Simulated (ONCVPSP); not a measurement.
## Run report: Th, pseudopotential generation

- system: thorium (Th, Z = 90), core [Xe] 4f14 5d10, reference valence 6s2 6p6 6d2 7s2, valence charge 12.
- method: ONCV potential, LDA (Perdew-Wang 92), fully relativistic, made with ONCVPSP 4.0.1

## What the run reported

- outcome: ended with an error
- hardware: 1 CPU thread, shared host

## Diagnosis

The generator stopped with the message “ERROR pspot: first pseudo wave function has node, program will stop”. In words: the optimised pseudo-wave of the first projector has a node, so the radial equation cannot be inverted for a potential. It was at work on the s channel when it stopped.

## Input file
```
# ATOM AND REFERENCE CONFIGURATION
# atsym  z   nc   nv     iexc    psfile
  Th 90.00   13    4  -001012      upf
#
#   n    l    f
    1    0    2.00
    2    0    2.00
    2    1    6.00
    3    0    2.00
    3    1    6.00
    3    2   10.00
    4    0    2.00
    4    1    6.00
    4    2   10.00
    4    3   14.00
    5    0    2.00
    5    1    6.00
    5    2   10.00
    6    0    2.00
    6    1    6.00
    6    2    2.00
    7    0    2.00
#
# PSEUDOPOTENTIAL AND OPTIMIZATION
# lmax
    3
#
#   l,   rc,      ep,       ncon, nbas, qcut
    0    1.95    0.00    4    8    8.10
    1    1.85    0.00    4    7    4.90
    2    3.75    0.00    4    8    3.60
    3    4.15    0.20    3    7    2.60
#
# LOCAL POTENTIAL
# lloc, lpopt,  rc(5),   dvloc0
    4    5    1.20    1.00
#
# VANDERBILT-KLEINMAN-BYLANDER PROJECTORs
# l, nproj, debl
    0    2    2.50
    1    3    3.80
    2    3    2.20
    3    3    1.30
#
# MODEL CORE CHARGE
# icmod, fcfact, rcfact
    2    0.20    0.60
#
# LOG DERIVATIVE ANALYSIS
# epsh1, epsh2, depsh
   -3.00    5.00    0.02
#
# OUTPUT GRID
# rlmax, drl
    6.00    0.01
#
# TEST CONFIGURATIONS
# ncnf
    4
# nvcnf
#   n    l    f
    4
    6    0    2.00
    6    1    6.00
    6    2    2.00
    7    0    1.00
#
    4
    6    0    2.00
    6    1    6.00
    6    2    2.00
    7    0    0.00
#
    4
    6    0    2.00
    6    1    6.00
    6    2    1.00
    7    0    0.00
#
    4
    6    0    2.00
    6    1    6.00
    6    2    2.50
    7    0    1.50
#
```

Run as:
```bash
oncvpspr.x < Th.dat > Th.out
```

## Log (extracts)
```
ONCVPSP  (Optimized Norm-Conservinng Vanderbilt PSeudopotential)
relativistic version 4.0.1

#   n    l    f        energy (Ha)
    1    0    2.00    -4.0326870D+03
    2    0    2.00    -7.4700788D+02
    2    1    6.00    -5.9374698D+02    -7.1984578D+02
    3    0    2.00    -1.8716099D+02
    3    1    6.00    -1.4595011D+02    -1.7482806D+02
    3    2   10.00    -1.2032085D+02    -1.2624774D+02
    4    0    2.00    -4.7011178D+01
    4    1    6.00    -3.4048649D+01    -4.1501177D+01
    4    2   10.00    -2.3843763D+01    -2.5221641D+01
    4    3   14.00    -1.1902092D+01    -1.2253418D+01
    5    0    2.00    -1.0363526D+01
    5    1    6.00    -6.5435765D+00    -8.2624251D+00
    5    2   10.00    -3.2228729D+00    -3.4752438D+00
    6    0    2.00    -1.6868891D+00
    6    1    6.00    -7.8776506D-01    -1.0796119D+00
    6    2    2.00    -1.1030077D-01    -1.2957540D-01
    7    0    2.00    -1.6786149D-01

Reference configufation results
  iterations    23
  all-electron total energy (Ha)   -2.65230415D+04

Begin loop to  construct optimized pseudo wave functions
and semi-local pseudopoentials for all angular momenta

Calculating optimized projector #   1

 for l=   0

    Fraction of norm inside rc  0.817774
    Optimizing pswf for qcut=   8.09 a_B^-1,  ecut=  32.76 Ha
    Residual kinetic energy error=  2.48D-08 Ha
 ERROR pspot:  first pseudo wave function has node,          program will stop
 ERROR pspot: try changing psp parameters for this l
```

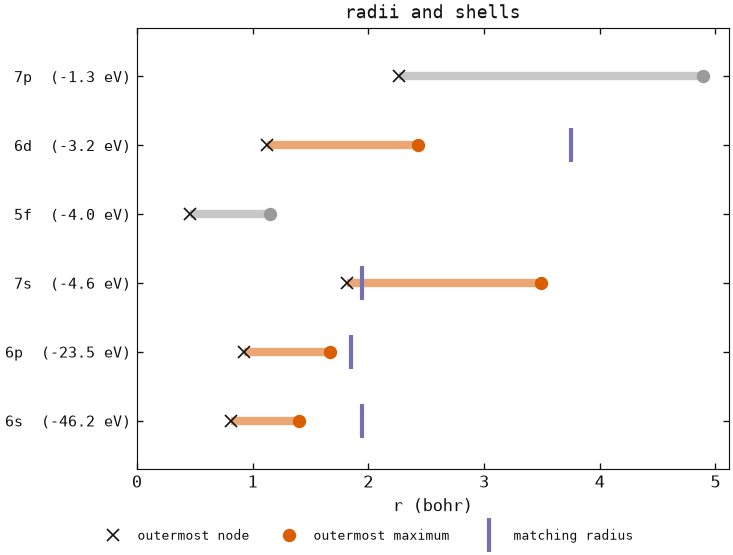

Fig. 1: Outer shells of the all-electron reference atom: each bar runs from the outermost node (or the nucleus) to the outermost maximum of u(r); the tick is the radius chosen for the pseudo-wave. Shells without a tick have no pseudo-wave of their own. Levels, nodes and maxima are from ld1.x, scalar-relativistic.

- Radii against the shells: 6s: 1.95 bohr, outside the maximum; 6p: 1.85 bohr, outside the maximum; 7s: 1.95 bohr, between node and maximum; 6d: 3.75 bohr, outside the maximum.

Timing: the ONCVPSP run behind this lasted 0.26 s of wall time on one thread (processor not recorded).
